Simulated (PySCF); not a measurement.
**Geometry relaxation, with input and output: PO2 (charge +1)**

PO2 (phosphorus dioxide), charge +1, computed with HF/6-31G*, RHF (PySCF 2.14.0).

The atoms were displaced at random from an optimised geometry. The geometry is that of the parent species in another charge or spin state. Figures and captions count atoms from 1; the log counts them from 0 in places.

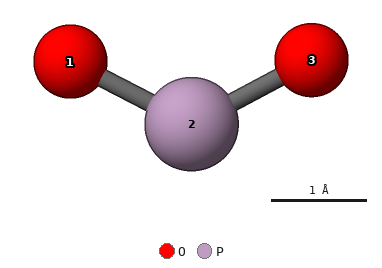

*The starting structure (ball-and-stick view, seen on its broad side; atoms are numbered from 1 in the order of the input).*

Bond lengths as drawn: O–P 1.43 to 1.44 Å.

Input (job.py)
```python
from pyscf import gto, symm
from pyscf.hessian import thermo
from pyscf.geomopt.geometric_solver import kernel as optimise

mol = gto.M(
    atom='''
O      0.586176     2.321502     0.603626
P     -0.765798     0.147085    -0.334508
O      0.124236    -2.406037    -0.180792
''',
    verbose=3,
    max_memory=1860,
    charge=1,
    basis='6-31g*',
    unit='bohr',
)

mf = mol.RHF()
mf.conv_tol = 1e-10
mf = mf.newton()
converged, mol_eq = optimise(mf, maxsteps=80)
print('converged:', converged)
print(mol_eq.tostring())

mf.reset(mol_eq)
mol = mol_eq
mf.kernel()
energy = mf.e_tot
print('E(%s) = %.9f' % ('HF', energy))
hess = mf.Hessian().kernel()
modes = thermo.harmonic_analysis(mol, hess)
thermo.dump_normal_mode(mol, modes)
symm.geom.TOLERANCE = 1e-3  # for the symmetry number
th = thermo.thermo(mf, modes['freq_au'], 298.15, 101325)
thermo.dump_thermo(mol, th)
```

Launched with:
```bash
OMP_NUM_THREADS=1 python job.py
```

What the program printed
```
#|     Arguments passed to driver run_optimizer():      |#
customengine              <pyscf.geomopt.geometric_solver.PySCFEngine object>
maxiter                   80
----------------------------------------------------------
Custom engine selected.
Bonds will be generated from interatomic distances less than 1.20 times sum of covalent radii
9 internal coordinates being used (instead of 9 Cartesians)
Internal coordinate system (atoms numbered from 1):
Distance 1-2
Distance 2-3
Angle 1-2-3
Translation-X 1-3
Translation-Y 1-3
Translation-Z 1-3
Rotation-A 1-3
Rotation-B 1-3
Rotation-C 1-3
<class 'geometric.internal.Distance'> : 2
<class 'geometric.internal.Angle'> : 1
<class 'geometric.internal.TranslationX'> : 1
<class 'geometric.internal.TranslationY'> : 1
<class 'geometric.internal.TranslationZ'> : 1
<class 'geometric.internal.RotationA'> : 1
<class 'geometric.internal.RotationB'> : 1
<class 'geometric.internal.RotationC'> : 1
> ===== Optimization Info: ====
> Job type: Energy minimization
> Maximum number of optimization cycles: 80
> Initial / maximum trust radius (Angstrom): 0.100 / 0.300
> Convergence Criteria:
> Will converge when all 5 criteria are reached:
>  |Delta-E| < 1.00e-06
>  RMS-Grad  < 3.00e-04
>  Max-Grad  < 4.50e-04
>  RMS-Disp  < 1.20e-03
>  Max-Disp  < 1.80e-03
> === End Optimization Info ===

Geometry optimization cycle 1
Cartesian coordinates (Angstrom)
 Atom        New coordinates             dX        dY        dZ
   O   0.310191   1.228486   0.319425    0.000000  0.000000  0.000000
   P  -0.405243   0.077834  -0.177014    0.000000  0.000000  0.000000
   O   0.065743  -1.273220  -0.095671    0.000000  0.000000  0.000000
converged SCF energy = -489.963300847527
--------------- SecondOrderRHF_Scanner gradients ---------------
         x                y                z
0 O     0.0386048042    -0.0238935770     0.0167779060
1 P    -0.0772332999     0.0040932473    -0.0386545762
2 O     0.0386284957     0.0198003297     0.0218766702
----------------------------------------------
cycle 1: E = -489.963300848  dE = -489.963  norm(grad) = 0.11037
Step    0 : Gradient = 6.372e-02/8.646e-02 (rms/max) Energy = -489.9633008475
Hessian Eigenvalues: 5.00000e-02 5.00000e-02 5.00000e-02 ... 2.50000e-01 9.91264e-01 1.03897e+00

Geometry optimization cycle 2
Cartesian coordinates (Angstrom)
 Atom        New coordinates             dX        dY        dZ
   O   0.265512   1.312528   0.306572   -0.044679  0.084042 -0.012853
   P  -0.301464   0.061074  -0.126385    0.103779 -0.016760  0.050629
   O   0.006643  -1.340502  -0.133447   -0.059100 -0.067282 -0.037776
converged SCF energy = -489.99159249624
--------------- SecondOrderRHF_Scanner gradients ---------------
         x                y                z
0 O     0.0365692101     0.0112891698     0.0198424575
1 P    -0.0684248022     0.0058597192    -0.0339860043
2 O     0.0318555921    -0.0171488890     0.0141435468
----------------------------------------------
cycle 2: E = -489.991592496  dE = -0.0282916  norm(grad) = 0.0961182
Step    1 : Displace = 1.037e-01/1.167e-01 (rms/max) Trust = 1.000e-01 (=) Grad = 5.549e-02/7.662e-02 (rms/max) E (change) = -489.9915924962 (-2.829e-02) Quality = 1.086
Hessian Eigenvalues: 5.00000e-02 5.00000e-02 5.00000e-02 ... 1.56759e-01 1.00742e+00 1.15261e+00

Geometry optimization cycle 3
Cartesian coordinates (Angstrom)
 Atom        New coordinates             dX        dY        dZ
   O   0.181997   1.367777   0.270690   -0.083515  0.055250 -0.035881
   P  -0.127029   0.032999  -0.041273    0.174436 -0.028075  0.085111
   O  -0.084278  -1.367676  -0.182677   -0.090921 -0.027175 -0.049230
converged SCF energy = -490.017852663841
--------------- SecondOrderRHF_Scanner gradients ---------------
         x                y                z
0 O     0.0104349938    -0.0067524229     0.0045009007
1 P    -0.0219516677     0.0094555496    -0.0100212579
2 O     0.0115166739    -0.0027031267     0.0055203572
----------------------------------------------
cycle 3: E = -490.017852664  dE = -0.0262602  norm(grad) = 0.0318883
Step    2 : Displace = 1.428e-01/1.961e-01 (rms/max) Trust = 1.414e-01 (+) Grad = 1.841e-02/2.592e-02 (rms/max) E (change) = -490.0178526638 (-2.626e-02) Quality = 1.106
Hessian Eigenvalues: 5.00000e-02 5.00000e-02 5.00000e-02 ... 1.28448e-01 1.01290e+00 1.16858e+00

Geometry optimization cycle 4
Cartesian coordinates (Angstrom)
 Atom        New coordinates             dX        dY        dZ
   O   0.128495   1.380204   0.245030   -0.053503  0.012427 -0.025661
   P  -0.018764   0.013130   0.011267    0.108265 -0.019869  0.052540
   O  -0.139040  -1.360234  -0.209557   -0.054762  0.007442 -0.026879
converged SCF energy = -490.02232945745
--------------- SecondOrderRHF_Scanner gradients ---------------
         x                y                z
0 O    -0.0010464269    -0.0182846045    -0.0026588422
1 P    -0.0012126208     0.0029818461    -0.0002672470
2 O     0.0022590477     0.0153027584     0.0029260892
----------------------------------------------
cycle 4: E = -490.022329457  dE = -0.00447679  norm(grad) = 0.0245105
Step    3 : Displace = 8.627e-02/1.220e-01 (rms/max) Trust = 2.000e-01 (+) Grad = 1.415e-02/1.851e-02 (rms/max) E (change) = -490.0223294574 (-4.477e-03) Quality = 1.007
Updating Hessian using 3 steps from history
Hessian Eigenvalues: 5.00000e-02 5.00000e-02 5.00000e-02 ... 1.23996e-01 1.01076e+00 1.21679e+00

Geometry optimization cycle 5
Cartesian coordinates (Angstrom)
 Atom        New coordinates             dX        dY        dZ
   O   0.126575   1.388214   0.244989   -0.001920  0.008010 -0.000040
   P  -0.013193   0.011502   0.013900    0.005571 -0.001628  0.002633
   O  -0.142691  -1.366616  -0.212149   -0.003651 -0.006382 -0.002593
converged SCF energy = -490.022637889791
--------------- SecondOrderRHF_Scanner gradients ---------------
         x                y                z
0 O     0.0000209905    -0.0031035604    -0.0003506754
1 P    -0.0007072653    -0.0006268783    -0.0004313238
2 O     0.0006862748     0.0037304387     0.0007819992
----------------------------------------------
cycle 5: E = -490.02263789  dE = -0.000308432  norm(grad) = 0.00508266
Step    4 : Displace = 7.510e-03/8.303e-03 (rms/max) Trust = 2.828e-01 (+) Grad = 2.934e-03/3.873e-03 (rms/max) E (change) = -490.0226378898 (-3.084e-04) Quality = 1.204
Hessian Eigenvalues: 5.00000e-02 5.00000e-02 5.00000e-02 ... 1.19331e-01 9.86250e-01 1.02297e+00

Geometry optimization cycle 6
Cartesian coordinates (Angstrom)
 Atom        New coordinates             dX        dY        dZ
   O   0.125055   1.390289   0.244461   -0.001520  0.002075 -0.000528
   P  -0.009835   0.011021   0.015546    0.003358 -0.000482  0.001645
   O  -0.144530  -1.368209  -0.213267   -0.001839 -0.001593 -0.001117
converged SCF energy = -490.02265464624
--------------- SecondOrderRHF_Scanner gradients ---------------
         x                y                z
0 O     0.0000003988    -0.0000585331    -0.0000066122
1 P    -0.0000242118    -0.0001226457    -0.0000265453
2 O     0.0000238130     0.0001811788     0.0000331576
----------------------------------------------
cycle 6: E = -490.022654646  dE = -1.67564e-05  norm(grad) = 0.000233013
Step    5 : Displace = 3.070e-03/3.771e-03 (rms/max) Trust = 3.000e-01 (+) Grad = 1.345e-04/1.857e-04 (rms/max) E (change) = -490.0226546462 (-1.676e-05) Quality = 1.030
Hessian Eigenvalues: 5.00000e-02 5.00000e-02 5.00000e-02 ... 1.19242e-01 9.56084e-01 1.02223e+00

Geometry optimization cycle 7
Cartesian coordinates (Angstrom)
 Atom        New coordinates             dX        dY        dZ
   O   0.125025   1.390351   0.244453   -0.000030  0.000062 -0.000008
   P  -0.009771   0.011032   0.015579    0.000063  0.000011  0.000033
   O  -0.144563  -1.368282  -0.213292   -0.000033 -0.000073 -0.000025
converged SCF energy = -490.022654667635
--------------- SecondOrderRHF_Scanner gradients ---------------
         x                y                z
0 O     0.0000007534     0.0000042795     0.0000008799
1 P    -0.0000015651    -0.0000095252    -0.0000019019
2 O     0.0000008117     0.0000052457     0.0000010219
----------------------------------------------
cycle 7: E = -490.022654668  dE = -2.13953e-08  norm(grad) = 1.20695e-05
```

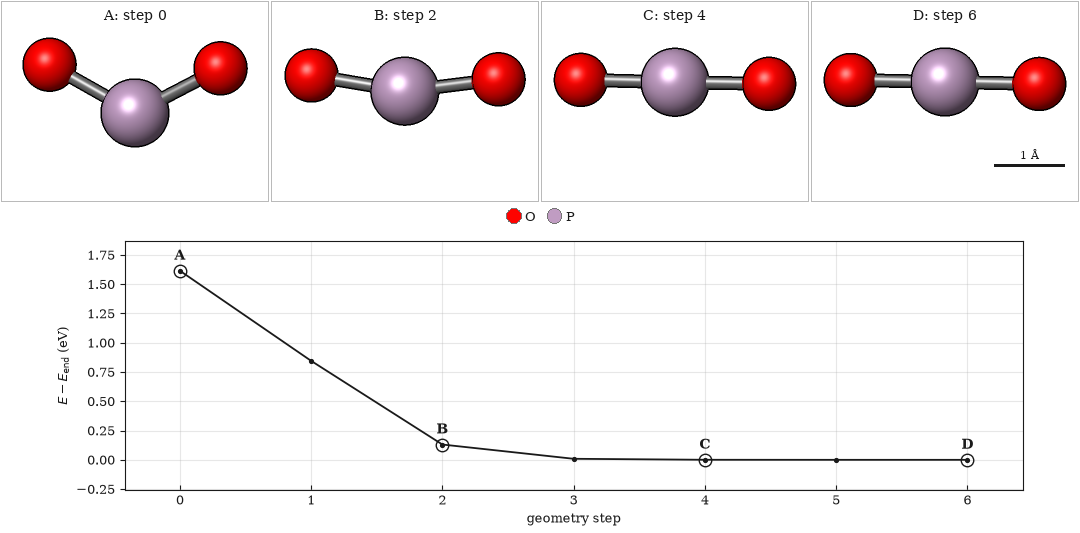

*Frames of the relaxation (ball-and-stick view, seen at a tilt) above the curves, on which the letters mark them (steps are counted from 0).*

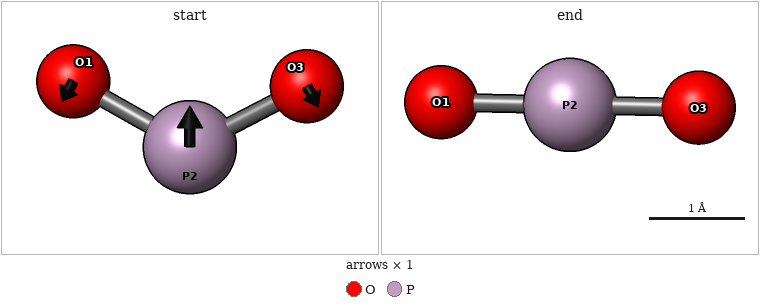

*Before (left) and after (right) the relaxation, at one scale (ball-and-stick view, seen at a tilt). The black arrows give the displacements, at true length.*

The largest move after the best rigid fit is that of P2, 0.44 Å. By element the largest moves are P 0.44 Å, O 0.26 Å. Among the contacts that change: O1–P2 1.443 → 1.405 Å, P2–O3 1.433 → 1.405 Å. Among the angles that change: O1–P2–O3 124.7° → 180.0°. Over 6 geometry steps the energy falls by 1.615 eV. Largest force component: 4 eV/Å at the start, 0.00049 eV/Å at the end. (Atoms are counted from 1 in the order of the input.)

```
Step    6 : Displace = 7.546e-05/8.617e-05 (rms/max) Trust = 3.000e-01 (=) Grad = 6.968e-06/9.838e-06 (rms/max) E (change) = -490.0226546676 (-2.140e-08) Quality = 1.020
Hessian Eigenvalues: 5.00000e-02 5.00000e-02 5.00000e-02 ... 1.19242e-01 9.56084e-01 1.02223e+00
Converged! =D

converged: True
O           0.12502507        1.39035078        0.24445276
P          -0.00977108        0.01103158        0.01557911
O          -0.14456300       -1.36828233       -0.21329177
converged SCF energy = -490.022654667636
E(HF) = -490.022654668
Mode                                 0                   1                   2
Irrep
Freq [cm^-1]                      337.1434            337.1435           1253.4515
Reduced mass [au]                  21.2094             21.2094             15.9990
Force const [Dyne/A]                1.4204              1.4204             14.8101
Char temp [K]                     485.0743            485.0745           1803.4377
Normal mode                   x     y     z       x     y     z       x     y     z
       0   O                -0.12  0.02 -0.03    0.03  0.02 -0.12    0.02  0.17  0.03
       1   P                 0.12 -0.02  0.03   -0.03 -0.02  0.12   -0.00 -0.00 -0.00
       2   O                -0.12  0.02 -0.03    0.03  0.02 -0.12   -0.02 -0.17 -0.03
Mode                                 3
Irrep
Freq [cm^-1]                     1761.9360
Reduced mass [au]                  21.2094
Force const [Dyne/A]               38.7935
Char temp [K]                    2535.0336
Normal mode                   x     y     z
       0   O                 0.01  0.12  0.02
       1   P                -0.01 -0.13 -0.02
       2   O                 0.01  0.12  0.02
temperature 298.1500 [K]
pressure 101325.00 [Pa]
Rotational constants [GHz] inf 8.00484 8.00484
Symmetry number 2
Zero-point energy (ZPE) 0.00841 [Eh]   22069.154 [J/mol]
                           tot       elec      trans        rot        vib
Entropy [J/mol/K]       228.701      0.000    160.412     57.878     10.411
Cv [J/mol/K]             35.029      0.000     12.472      8.314     14.243
Cp [J/mol/K]             43.344      0.000     20.786      8.314     14.243
Internal energy [J/mol]                      3718.434   2478.956  24081.918
Internal energy [Eh]   -490.01112  -490.02265
Enthalpy [J/mol]                             6197.391   2478.956  24081.918
Enthalpy [Eh]          -490.01018
Gibbs free energy [J/mol]                  -41629.484 -14777.342  20977.933
Gibbs free energy [Eh] -490.03615
```

Trajectory as extended XYZ (Å, eV, eV/Å), 7 frames, from step=0 to step=6
```
3
Properties=species:S:1:pos:R:3:forces:R:3 step=0 energy=-13332.58063
O     0.3102    1.2285    0.3194   -1.9851   1.2287  -0.8628
P    -0.4052    0.0778   -0.1770    3.9715  -0.2105   1.9877
O     0.0657   -1.2732   -0.0957   -1.9864  -1.0182  -1.1249
3
Properties=species:S:1:pos:R:3:forces:R:3 step=1 energy=-13333.35048
O     0.2655    1.3125    0.3066   -1.8805  -0.5805  -1.0203
P    -0.3015    0.0611   -0.1264    3.5185  -0.3013   1.7476
O     0.0066   -1.3405   -0.1334   -1.6381   0.8818  -0.7273
3
Properties=species:S:1:pos:R:3:forces:R:3 step=2 energy=-13334.06506
O     0.1820    1.3678    0.2707   -0.5366   0.3472  -0.2314
P    -0.1270    0.0330   -0.0413    1.1288  -0.4862   0.5153
O    -0.0843   -1.3677   -0.1827   -0.5922   0.1390  -0.2839
3
Properties=species:S:1:pos:R:3:forces:R:3 step=3 energy=-13334.18688
O     0.1285    1.3802    0.2450    0.0538   0.9402   0.1367
P    -0.0188    0.0131    0.0113    0.0624  -0.1533   0.0137
O    -0.1390   -1.3602   -0.2096   -0.1162  -0.7869  -0.1505
3
Properties=species:S:1:pos:R:3:forces:R:3 step=4 energy=-13334.19527
O     0.1266    1.3882    0.2450   -0.0011   0.1596   0.0180
P    -0.0132    0.0115    0.0139    0.0364   0.0322   0.0222
O    -0.1427   -1.3666   -0.2121   -0.0353  -0.1918  -0.0402
3
Properties=species:S:1:pos:R:3:forces:R:3 step=5 energy=-13334.19572
O     0.1251    1.3903    0.2445    0.0000   0.0030   0.0003
P    -0.0098    0.0110    0.0155    0.0012   0.0063   0.0014
O    -0.1445   -1.3682   -0.2133   -0.0012  -0.0093  -0.0017
3
Properties=species:S:1:pos:R:3:forces:R:3 step=6 energy=-13334.19573
O     0.1250    1.3904    0.2445    0.0000  -0.0002   0.0000
P    -0.0098    0.0110    0.0156    0.0001   0.0005   0.0001
O    -0.1446   -1.3683   -0.2133    0.0000  -0.0003  -0.0001
```

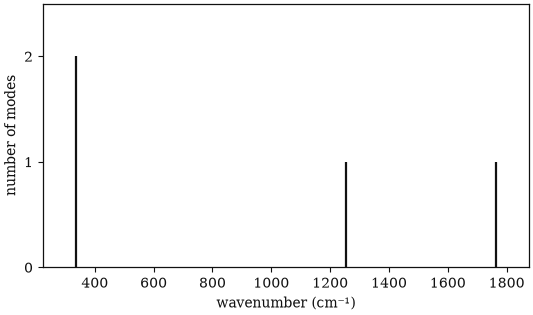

*Harmonic vibrational wavenumbers from the force constants; neighbouring modes closer than 6 cm⁻¹ are counted in one stick.*

4 modes from 337 to 1762 cm⁻¹, none imaginary.

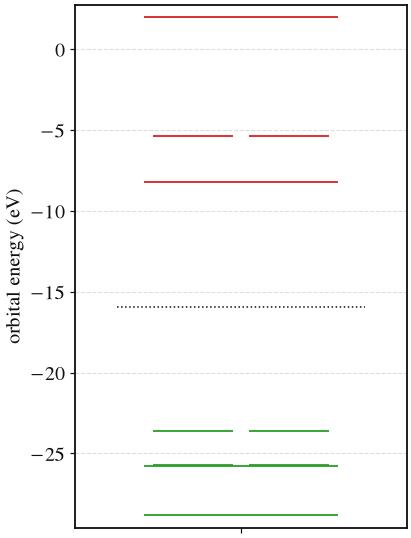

*Orbital energies near the frontier; the dotted line parts filled from empty levels, and levels within 0.02 eV of each other stand side by side.*

Highest filled −23.61 eV, lowest empty −8.25 eV, 15.36 eV apart.

Summary

| quantity | value |
| --- | --- |
| outcome | converged |
| total energy | −490.022655 hartree |
| basis functions | 46 |
| HOMO | −23.61 eV |
| LUMO | −8.25 eV |
| zero-point energy | 0.008406 hartree |
| wavenumbers, lowest and highest | 337 and 1762 cm⁻¹ |
| hardware | 1 thread of Arm Neoverse V1, 24 GiB of memory available, shared host |
| wall time | 16 s |
| peak memory | 0.14 GiB |

Remarks

The record of the run, not the program, notes: dipole of an ion depends on the origin.
